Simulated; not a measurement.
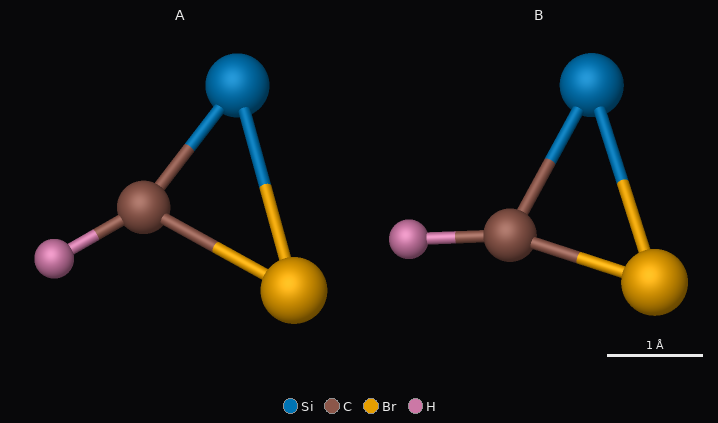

Two geometries of CHBrSi, drawn at one scale. One is the start of a relaxation, the other its converged end. A ball-and-stick model, seen at a tilt.

The calculation used RKS PBE-D4/def2-SVP. Settings: force threshold 0.03 eV/Å; at most 250 steps.

Which of the two is the end point?

Structure A is the relaxed one. After 7 geometry steps the energy has fallen by 45.1 kcal/mol. Largest force component: 7.4 eV/Å at the start, 0.015 eV/Å at the end. The largest move after the best rigid fit is that of the C atom, 0.36 Å. By element the largest moves are C 0.36 Å, H 0.25 Å, Br 0.10 Å, Si 0.05 Å. Among the contacts that change: Br–C 1.705 → 1.991 Å, C–Si 1.982 → 1.736 Å, Br–Si 2.601 → 2.672 Å, C–H 1.079 → 1.098 Å. Among the angles between lasting bonds that change: Br–C–H 157.4° → 113.6°, Si–C–H 113.3° → 155.0°, Si–Br–C 49.7° → 40.5°.

Timing: a run of the calculation behind this (4 atoms in its input) took 17 s on 2 threads of Intel Xeon Platinum 8259CL. Command: `dft run in.yaml --threads 2 --pin off --events-out ev --progress --plain --max-ram 4352MiB`. The host was shared with other jobs. The program was a development build.
